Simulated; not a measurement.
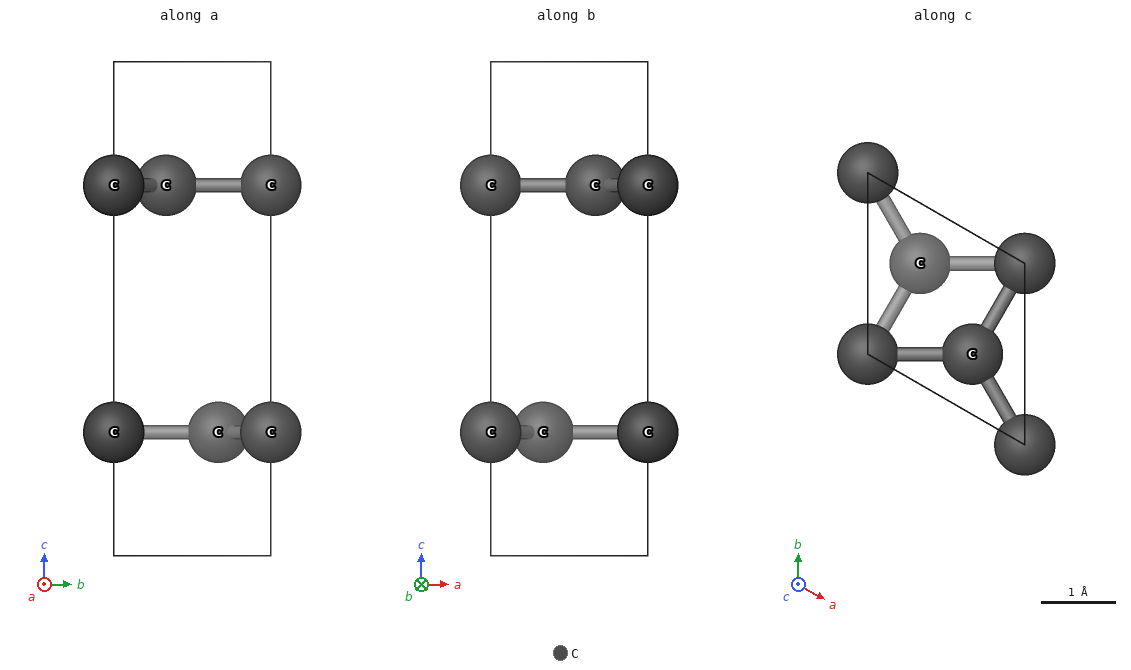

A ball-and-stick picture of a crystal structure, seen along the a axis, along the b axis and along the c axis. The conventional unit cell is outlined; an atom on or near a face, edge or corner is repeated at each equivalent position.

Size of the cell: a = 2.464 Å, b = 2.464 Å, c = 6.711 Å, α = 90.00°, β = 90.00°, γ = 120.00°.

The composition is C.

Question: Name the space group.

Answer: P6_3/mmc (No. 194), with C on 2b and C on 2c.

Question: Identify the structure type.

Answer: Graphite type.

Question: What are the neighbours of C?

Answer: Each C has three C in a trigonal planar arrangement at about 1.4 Å.

Question: What extended units do the bonds make?

Answer: The bonds build C layers parallel to (001).

The structure comes from a structure type known for this element. Earlier steps of the study may have refined or changed the cell and positions. It was run through an electronic-structure code as a DFT input.

Cost: the PBEsol single point behind this (4 atoms in its input) took 0.73 s on 4 threads of Intel Xeon Platinum 8375C (Ice Lake), with a peak memory of 0.37 GiB. The host was shared, and the program was a development build.
